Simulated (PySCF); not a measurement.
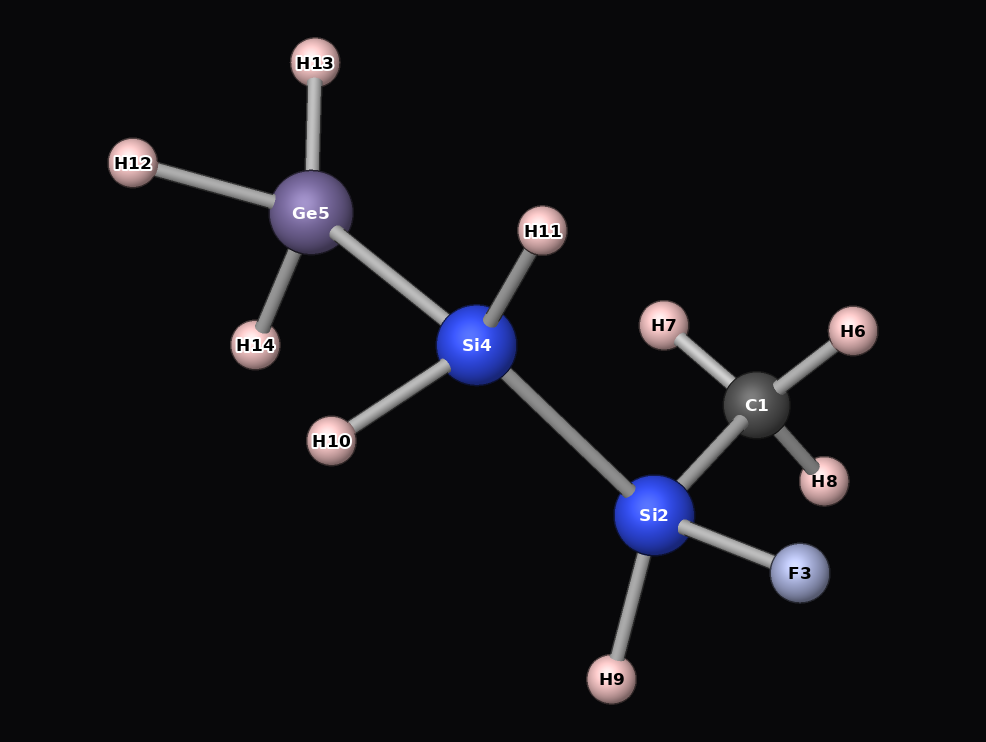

The questions are on IAO charges. Geometry: a distorted geometry made from a computed GFN2-xTB structure, not a minimum. Method: PBE0/pcSseg-1, gas phase (PySCF 2.14.0).

Which atom carries the highest charge (most positive or least negative)?

Si2 (0.97 e).

And the lowest?

C1 (−0.71 e).

Give the IAO charges atom by atom.

```csv
atom,value (e)
C1,−0.71
Si2,0.97
F3,−0.55
Si4,0.11
Ge5,0.11
H6,0.15
H7,0.15
H8,0.16
H9,−0.12
H10,−0.06
H11,−0.04
H12,−0.06
H13,−0.05
H14,−0.07
```

The PBE0/pcSseg-1 NMR shielding run behind this (14 atoms in its input) took 38 s of wall time on one thread of Arm Neoverse N1, with a peak memory of 0.72 GiB. The host was shared with other jobs.
